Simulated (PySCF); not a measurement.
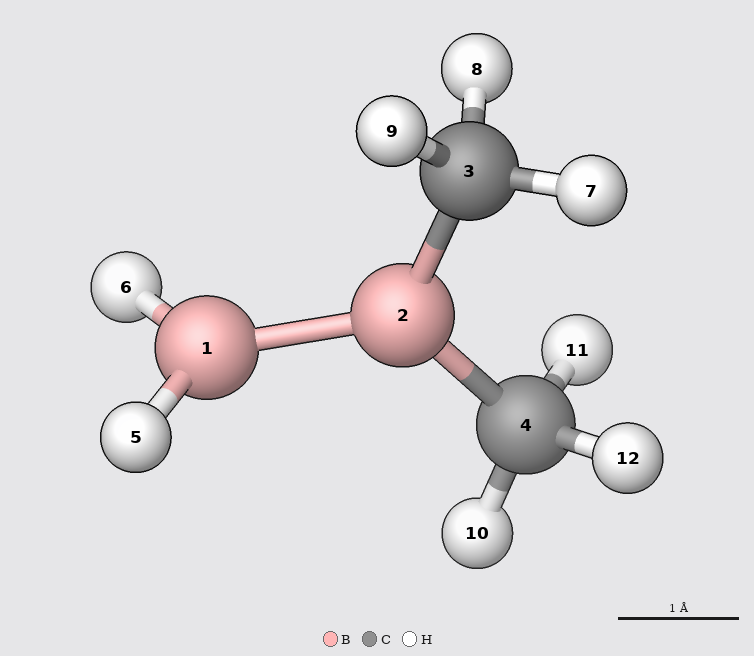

Numbered structure. Computed geometry: PBE0-D3(BJ)/def2-SVP optimisation. No frequency run is at hand to confirm it as a minimum.

Give the bond lengths.

```tsv
bond	length (Å)	order
B1–B2	1.666	single
B1–H5	1.214	single
B1–H6	1.214	single
B2–C3	1.579	single
B2–C4	1.582	single
C3–H7	1.102	single
C3–H8	1.108	single
C3–H9	1.100	single
C4–H10	1.100	single
C4–H11	1.107	single
C4–H12	1.103	single
```

Run time: the PBE0-D3(BJ)/def2-SVP geometry optimisation behind this (12 atoms in its input) took 15 s of wall time on one thread of Arm Neoverse N1, with a peak memory of 0.4 GiB. The host was shared, so the time is rough.
